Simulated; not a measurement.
## What a change does: single-point calculation on W4HS8

System: W4HS8 (slab, 13 atoms in the cell).
Method of run 1: DFT PBE+D3(BJ), scalar-relativistic, plane waves, PAW, PAW set soft_1, spin-polarised.

Text and figures count atoms from 1; the logs count them from 0 in places.

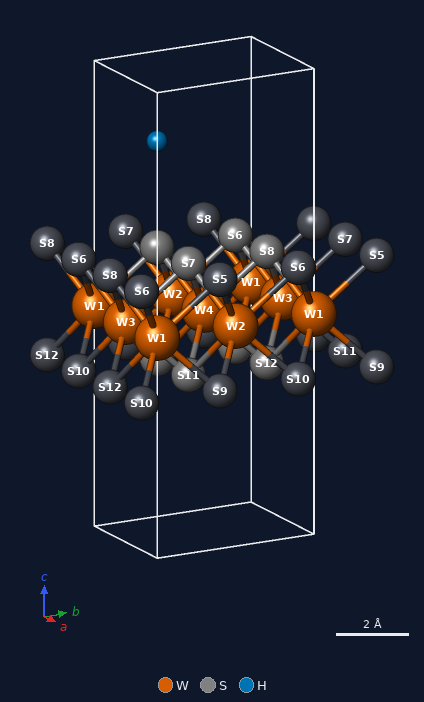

Figure 1. The structure (ball-and-stick view of the cell of the calculation, with the vacuum cut short, seen slightly off an axis; neighbours outside the cell are drawn fainter; atoms are numbered from 1 in the order of the input). An atom can appear more than once, as a periodic image.

**The input, run 1**
```yaml
crystal:
  lattice:
    - [6.3191978095, 0.0, 0.0]
    - [-3.1595989048, 5.4725858346, 0.0]
    - [0.0, 0.0, 20.1518824825]
  atoms:
    - { symbol: W, position: [0.0, 0.0, 0.2766957998] }
    - { symbol: W, position: [0.0, 0.5, 0.2766957998] }
    - { symbol: W, position: [0.5, 0.0, 0.2766957998] }
    - { symbol: W, position: [0.5, 0.5, 0.2766957998] }
    - { symbol: S, position: [0.1666666667, 0.3333333333, 0.3548989772] }
    - { symbol: S, position: [0.1666666667, 0.8333333333, 0.3548989772] }
    - { symbol: S, position: [0.6666666667, 0.3333333333, 0.3548989772] }
    - { symbol: S, position: [0.6666666667, 0.8333333333, 0.3548989772] }
    - { symbol: S, position: [0.1666666667, 0.3333333333, 0.1984926224] }
    - { symbol: S, position: [0.1666666667, 0.8333333333, 0.1984926224] }
    - { symbol: S, position: [0.6666666667, 0.3333333333, 0.1984926224] }
    - { symbol: S, position: [0.6666666667, 0.8333333333, 0.1984926224] }
    - { symbol: H, position: [0.1666666667, 0.3333333333, 0.503768444], spin: 1.0 }
basis:
  ecutwfc: 420
kpoints:
  mp_grid: { grid: [6, 6, 1] }
hamiltonian:
  xc: pbe
  pseudopotentials: { kind: paw, paw: { folder: soft_1 } }
  dispersion: d3bj
scf:
  occupations: { method: gaussian, width: 0.05 }
output:
  forces: true
  eigenvalues: true
  populations: true
magnetization:
  spin_polarized: true
efield:
  axis: 3
  dipole_correction: true
  ramp_width: 0.04
```

Command:
```bash
dft run input.yaml --threads 2 --pin off --max-ram 6144MiB --backend cpu --events-out ev --progress --plain --runs-dir out
```

Hardware: 2 threads of Intel Xeon (Granite Rapids), 32 GiB of memory available, shared host.

**Output, shortened to warnings, some set-up lines, iterations and results (run 1)**
```
Basis set: ecut = 420 eV, 13651 PW (Γ), exchange–correlation on 90×90×270 points (8 copies of the dense FFT grid, shifted against one another)
Symmetry: 6 space group operations
k-points: 7 of 36 (time reversal used)
[...]
SCF iter   1: F=—  HF=-48789.136416 eV  |F-HF|=—  |Δ(HF+E_count)|=         —  Δρ=1.33e-2 (↑1.33e-2 ↓1.31e-2)  dr2=5.50e0  dr2_m=8.90e-3  M=1.000 μB ∫|m|=1.008 μB  β_m=1.00  …
SCF iter   2: F=—  HF=-48788.018509 eV  |F-HF|=—  |Δ(HF+E_count)|=    1.12e0  Δρ=7.97e-3 (↑7.97e-3 ↓7.86e-3)  dr2=2.02e0  dr2_m=2.81e-3  M=1.000 μB ∫|m|=1.014 μB  β_m=1.00  …
SCF iter   3: F=—  HF=-48787.544455 eV  |F-HF|=—  |Δ(HF+E_count)|=   4.74e-1  Δρ=4.09e-3 (↑4.09e-3 ↓4.02e-3)  dr2=3.82e-1  dr2_m=8.02e-4  M=1.000 μB ∫|m|=1.015 μB  β_m=1.00  …
SCF iter   4: F=—  HF=-48787.472157 eV  |F-HF|=—  |Δ(HF+E_count)|=   7.23e-2  Δρ=1.69e-3 (↑1.69e-3 ↓1.67e-3)  dr2=4.99e-2  dr2_m=1.06e-4  M=1.000 μB ∫|m|=1.015 μB  β_m=1.00  …
SCF iter   5: F=—  HF=-48787.470163 eV  |F-HF|=—  |Δ(HF+E_count)|=   1.99e-3  Δρ=2.42e-4 (↑2.42e-4 ↓2.34e-4)  dr2=1.29e-3  dr2_m=6.05e-6  M=1.000 μB ∫|m|=1.013 μB  β_m=1.20  …
SCF iter   6: F=—  HF=-48787.471305 eV  |F-HF|=—  |Δ(HF+E_count)|=   1.14e-3  Δρ=1.80e-4 (↑1.80e-4 ↓1.77e-4)  dr2=7.83e-4  dr2_m=1.69e-7  M=1.000 μB ∫|m|=1.013 μB  β_m=0.65  …
SCF iter   7: F=—  HF=-48787.472551 eV  |F-HF|=—  |Δ(HF+E_count)|=   1.25e-3  Δρ=7.33e-5 (↑6.87e-5 ↓7.33e-5)  dr2=6.52e-4  dr2_m=6.36e-6  M=1.000 μB ∫|m|=1.013 μB  β_m=0.53  …
SCF iter   8: F=—  HF=-48787.472261 eV  |F-HF|=—  |Δ(HF+E_count)|=   2.90e-4  Δρ=4.64e-5 (↑4.64e-5 ↓4.56e-5)  dr2=2.96e-5  dr2_m=8.57e-6  M=1.000 μB ∫|m|=1.013 μB  β_m=0.65  …
SCF iter   9: F=—  HF=-48787.473068 eV  |F-HF|=—  |Δ(HF+E_count)|=   8.07e-4  Δρ=2.19e-5 (↑2.19e-5 ↓1.40e-5)  dr2=1.37e-5  dr2_m=1.02e-6  M=1.000 μB ∫|m|=1.012 μB  β_m=0.67  …
SCF iter  10: F=—  HF=-48787.473315 eV  |F-HF|=—  |Δ(HF+E_count)|=   2.47e-4  Δρ=1.27e-5 (↑9.23e-6 ↓1.27e-5)  dr2=7.33e-6  dr2_m=1.67e-7  M=1.000 μB ∫|m|=1.012 μB  β_m=0.60  …
SCF iter  11: F=—  HF=-48787.473335 eV  |F-HF|=—  |Δ(HF+E_count)|=   2.02e-5  Δρ=5.99e-6 (↑3.19e-6 ↓5.99e-6)  dr2=9.32e-7  dr2_m=6.39e-8  M=1.000 μB ∫|m|=1.012 μB  β_m=0.80  …
SCF iter  12: F=—  HF=-48787.473343 eV  |F-HF|=—  |Δ(HF+E_count)|=   8.34e-6  Δρ=2.55e-6 (↑1.54e-6 ↓2.55e-6)  dr2=2.65e-7  dr2_m=7.62e-9  M=1.000 μB ∫|m|=1.012 μB  β_m=0.84  …
SCF iter  13: F=-48787.473344 eV  HF=-48787.473344 eV  |F-HF|=7.22e-8  |Δ(HF+E_count)|=   7.40e-7  Δρ=1.24e-6 (↑1.24e-6 ↓1.12e-6)  dr2=9.56e-8  dr2_m=2.61e-10  M=1.000 μB …
SCF 1 converged in 13 iterations: F = -48787.473344 eV  dr2 = 9.56e-8
SCF converged after 13 iterations
Magnetization: 1.0000 μB (53.0000 up, 52.0000 down)
Absolute magnetization: 1.0125 μB (∫|ρ↑−ρ↓|, with the PAW one-centre terms)
Spin contamination: 0.0004 ħ² per cell (⟨S²⟩ above its minimum at these occupations)
Per-site moments (μB) at R_I (Å): [(0.0017137242824657693, 0.9943970422319935), (0.001713724282465794, 0.9943970422319933), (0.0006123118019304872, 0.9943970422319933), (0.0017137242824657867, 0.9943970422319933), (0.009578537419017985, 0.9943970422319937), (0.001253707222163769, …
Free energy (F): -48787.473344 eV
Harris-Foulkes:  -48787.473344 eV  (|F-HF|=7.22e-8)
Internal energy: -48787.473344 eV  (E = F + TS)
E sigma→0 (E₀):  -48787.473344 eV
Fermi energy:    0.405526 eV
Dipole field:    D = -0.002296 V/Å  (p = -0.008841 e·Å, saw-weighted, corrected)
Work function:   Φ+ = 4.7724 eV   Φ− = 4.7261 eV
Levels:          The Fermi level and band energies are counted from a zero that moves with the ramp; work functions are not
--- Per-component energies (eV) ---
  E_band       = -1957.203315
  E_kinetic    = 2548.545179
  E_local      = -64207.501828  (includes V_loc(G=0)·N_el)
  E_nonlocal   = 175.743804
  E_hartree    = 30925.701793
  E_xc         = -1791.444910
  E_vxc        = -1599.448347  (∫ρ·V_xc dr)
  E_paw        = -39179.253079  (= ΣΔE_a)
  E_vpaw       = -725.617125  (= ΣTr[D̂ρ^β])
  E_aug_tail   = -0.000116  (compensation charges beyond the density's cutoff)
  E_efield     = 0.000010  (sawtooth field / dipole correction)
  E_vefield    = -0.351032  (∫n·V_field dr)
  E_ewald      = 22744.509433
  E_disp       = -3.773629  (pairwise vdW)
  E_smearing   = -0.000000  (= −TS)
  E_closure    = -0.000000  (closes the sum)
  Σ components = -48787.473344   (vs F -48787.473344, Δ=0.00e0)
--- Forces (eV/Å), atoms counted from 1 ---
  atom   1  W     -0.00000000     0.00444077     0.00342377
  atom   2  W      0.00384582    -0.00222038     0.00342377
  atom   3  W     -0.00000000    -0.00000000     0.00173483
  atom   4  W     -0.00384582    -0.00222038     0.00342377
  atom   5  S      0.00000000     0.00000000    -0.03547816
  atom   6  S      0.00204826     0.00118256     0.01041750
  atom   7  S      0.00000000    -0.00236513     0.01041750
  atom   8  S     -0.00204826     0.00118256     0.01041750
  atom   9  S      0.00000000     0.00000000    -0.00509080
  atom  10  S     -0.00099296    -0.00057329    -0.00180178
[...]
```

The input of run 2 differs as follows (lines with − go, lines with + come):
```diff
-    - { symbol: H, position: [0.1666666667, 0.3333333333, 0.503768444], spin: 1.0 }
+    - { symbol: H, position: [0.1666666667, 0.4166666667, 0.503768444], spin: 1.0 }
```

Predict how the results change.

With the same functional and potentials, run 2 lies 0.23 meV per atom lower. The SCF takes 14 iterations against 13. The irreducible k-points go from 7 to 20. On the same kind of shared host run 2 took about 3.2 times as long.

**Output, shortened to warnings, some set-up lines, iterations and results (run 2)**
```
Basis set: ecut = 420 eV, 13651 PW (Γ), exchange–correlation on 90×90×270 points (8 copies of the dense FFT grid, shifted against one another)
Symmetry: 1 space group operations
k-points: 20 of 36 (time reversal used)
[...]
SCF iter   1: F=—  HF=-48789.140526 eV  |F-HF|=—  |Δ(HF+E_count)|=         —  Δρ=1.33e-2 (↑1.33e-2 ↓1.31e-2)  dr2=5.50e0  dr2_m=8.88e-3  M=1.000 μB ∫|m|=1.015 μB  β_m=1.00  …
SCF iter   2: F=—  HF=-48788.019985 eV  |F-HF|=—  |Δ(HF+E_count)|=    1.12e0  Δρ=7.97e-3 (↑7.97e-3 ↓7.87e-3)  dr2=2.02e0  dr2_m=2.77e-3  M=1.000 μB ∫|m|=1.015 μB  β_m=1.00  …
SCF iter   3: F=—  HF=-48787.545266 eV  |F-HF|=—  |Δ(HF+E_count)|=   4.75e-1  Δρ=4.04e-3 (↑4.04e-3 ↓3.98e-3)  dr2=3.70e-1  dr2_m=7.74e-4  M=1.000 μB ∫|m|=1.013 μB  β_m=1.00  …
SCF iter   4: F=—  HF=-48787.474921 eV  |F-HF|=—  |Δ(HF+E_count)|=   7.03e-2  Δρ=1.69e-3 (↑1.69e-3 ↓1.67e-3)  dr2=4.98e-2  dr2_m=1.09e-4  M=1.000 μB ∫|m|=1.013 μB  β_m=1.00  …
SCF iter   5: F=—  HF=-48787.473255 eV  |F-HF|=—  |Δ(HF+E_count)|=   1.67e-3  Δρ=2.82e-4 (↑2.82e-4 ↓2.75e-4)  dr2=1.89e-3  dr2_m=5.10e-6  M=1.000 μB ∫|m|=1.013 μB  β_m=1.20  …
[... 5 lines ...]
SCF iter  11: F=—  HF=-48787.476315 eV  |F-HF|=—  |Δ(HF+E_count)|=   9.08e-6  Δρ=3.47e-6 (↑2.35e-6 ↓3.47e-6)  dr2=3.65e-7  dr2_m=2.99e-8  M=1.000 μB ∫|m|=1.013 μB  β_m=0.84  …
SCF iter  12: F=—  HF=-48787.476318 eV  |F-HF|=—  |Δ(HF+E_count)|=   3.55e-6  Δρ=3.09e-6 (↑3.04e-6 ↓3.09e-6)  dr2=8.12e-7  dr2_m=2.71e-9  M=1.000 μB ∫|m|=1.013 μB  β_m=0.84  …
SCF iter  13: F=-48787.476318 eV  HF=-48787.476318 eV  |F-HF|=4.17e-8  |Δ(HF+E_count)|=   9.34e-8  Δρ=1.02e-6 (↑9.56e-7 ↓1.02e-6)  dr2=6.46e-8  dr2_m=3.12e-10  M=1.000 μB …
SCF iter  14: F=-48787.476318 eV  HF=-48787.476318 eV  |F-HF|=2.12e-9  |Δ(HF+E_count)|=   5.40e-9  Δρ=2.81e-7 (↑2.80e-7 ↓2.81e-7)  dr2=5.16e-9  dr2_m=1.27e-11  M=1.000 μB …
SCF 1 converged in 14 iterations: F = -48787.476318 eV  dr2 = 5.16e-9
SCF converged after 14 iterations
an eigenvalue changed by more than its tolerance at an iteration that met the thresholds in force, so the SCF went on 1 time: the last check found none over its tolerance
Magnetization: 1.0000 μB (53.0000 up, 52.0000 down)
Absolute magnetization: 1.0128 μB (∫|ρ↑−ρ↓|, with the PAW one-centre terms)
Spin contamination: 0.0004 ħ² per cell (⟨S²⟩ above its minimum at these occupations)
Per-site moments (μB) at R_I (Å): [(0.002960707207577584, 0.9943970421719139), (0.0004440175706898214, 0.9943970421719142), (0.0005579423316201213, 0.9943970421719139), (0.0014359191036869379, 0.9943970421719139), (0.008431044220290394, 0.9943970421719142), (0.0013844788310243107, …
Free energy (F): -48787.476318 eV
Harris-Foulkes:  -48787.476318 eV  (|F-HF|=2.12e-9)
Internal energy: -48787.476318 eV  (E = F + TS)
E sigma→0 (E₀):  -48787.476318 eV
Fermi energy:    0.409537 eV
Dipole field:    D = -0.001748 V/Å  (p = -0.006734 e·Å, saw-weighted, corrected)
Work function:   Φ+ = 4.7614 eV   Φ− = 4.7262 eV
Levels:          The Fermi level and band energies are counted from a zero that moves with the ramp; work functions are not
--- Per-component energies (eV) ---
  E_band       = -1956.792868
  E_kinetic    = 2548.536654
  E_local      = -64207.733143  (includes V_loc(G=0)·N_el)
  E_nonlocal   = 175.741432
  E_hartree    = 30925.993533
  E_xc         = -1791.442393
  E_vxc        = -1599.444423  (∫ρ·V_xc dr)
  E_paw        = -39179.253212  (= ΣΔE_a)
  E_vpaw       = -725.617164  (= ΣTr[D̂ρ^β])
  E_aug_tail   = -0.000116  (compensation charges beyond the density's cutoff)
  E_efield     = 0.000006  (sawtooth field / dipole correction)
  E_vefield    = -0.267358  (∫n·V_field dr)
  E_ewald      = 22744.454788
  E_disp       = -3.773868  (pairwise vdW)
  E_smearing   = -0.000000  (= −TS)
  E_closure    = 0.000000  (closes the sum)
  Σ components = -48787.476318   (vs F -48787.476318, Δ=0.00e0)
--- Forces (eV/Å), atoms counted from 1 ---
  atom   1  W     -0.00017816     0.00160885    -0.00227608
  atom   2  W      0.00530428    -0.00239640     0.00838421
  atom   3  W      0.00018660    -0.00053785     0.00196012
  atom   4  W     -0.00371696    -0.00143900     0.00352435
  atom   5  S      0.00300710    -0.00533216    -0.02848660
  atom   6  S      0.00249740    -0.00003514     0.01109068
  atom   7  S      0.00087460    -0.00156026     0.01099581
[...]
```

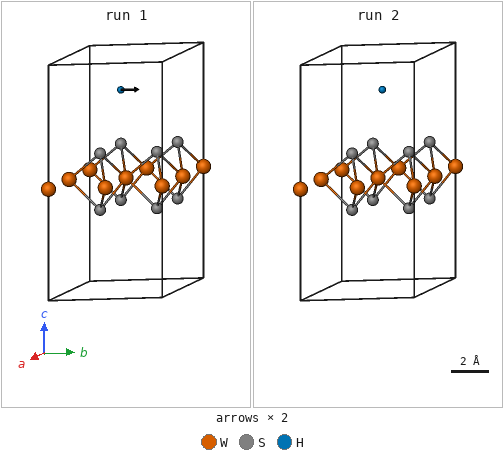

Figure 2. The two input geometries at one scale (ball-and-stick view of the cell of the calculation, with the vacuum cut short, seen slightly off an axis). The black arrows on the first give the shifts of the atoms relative to the cell, magnified 2 times. The H atom moves most: 0.53 Å. W and S stay in place. The cell doesn't change.

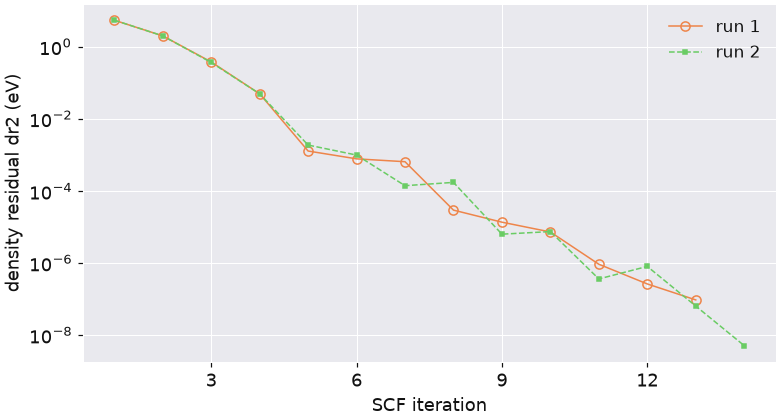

Figure 3. Convergence of the two runs: density residual dr2 against the SCF iteration. Run 1 takes 13 iterations in all, and run 2 takes 14.

**The two runs side by side**

| quantity | run 1 | run 2 |
| --- | --- | --- |
| outcome | converged | converged |
| free energy per atom (eV) | −3752.8826 | −3752.8828 |
| gap on the mesh (eV) | 1.92 | 1.92 |
| net moment of the cell (μB) | 1.00 | 1.00 |
| absolute moment of the cell (μB) | 1.01 | 1.01 |
| work function (eV) | 4.77 | 4.76 |
| largest force (eV/Å) | 0.035 | 0.029 |
| SCF iterations | 13 | 14 |
| irreducible k-points | 7 | 20 |
| plane waves at Γ | 13651 | 13651 |
| wall time (shared host) | 20 s | 65 s |

For both runs: Spin–orbit coupling is left out, which matters for W.
